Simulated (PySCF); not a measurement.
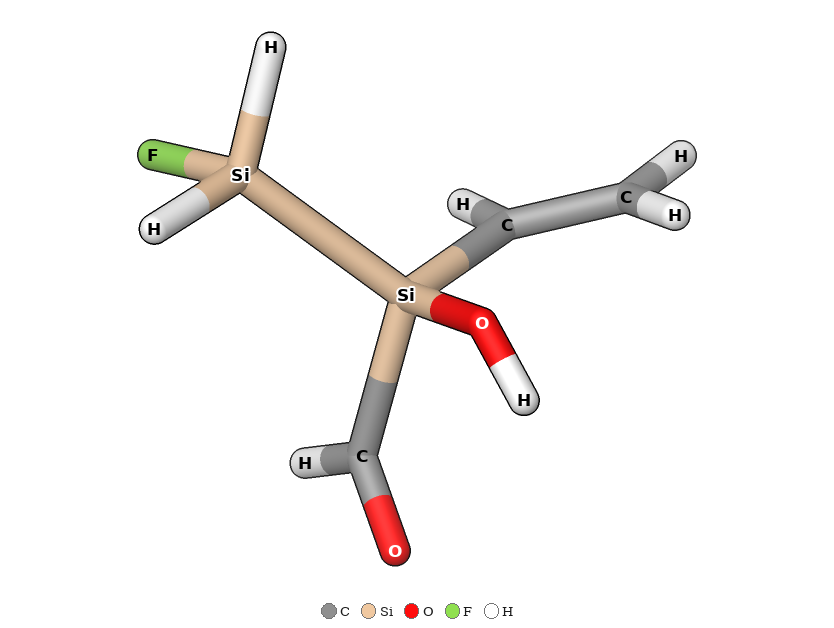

The geometry was computed by an optimisation with GFN2-xTB. No frequency run is at hand to confirm it as a minimum. Method: B3LYP/def2-SVPD, gas phase (PySCF 2.14.0). Excitations: vertical, linear response.

**Give the HOMO–LUMO gap at this level.**

4.68 eV.

**What is the lowest vertical singlet excitation?**

3.15 eV.

**What is the brightest of the 8 lowest singlets?**

6.22 eV.

**Estimate the dipole moment.**

1.78 D.

The geometry is semi-empirical. Around Si such bond lengths and angles can be off by a tenth of an ångström or more and by several degrees, and values that hang on the shape move with them.

The TDDFT B3LYP/def2-SVPD run behind this (15 atoms in its input) took 92 s on one thread of Arm Neoverse N1, with a peak memory of 1 GiB. The host was shared, so the time is rough.
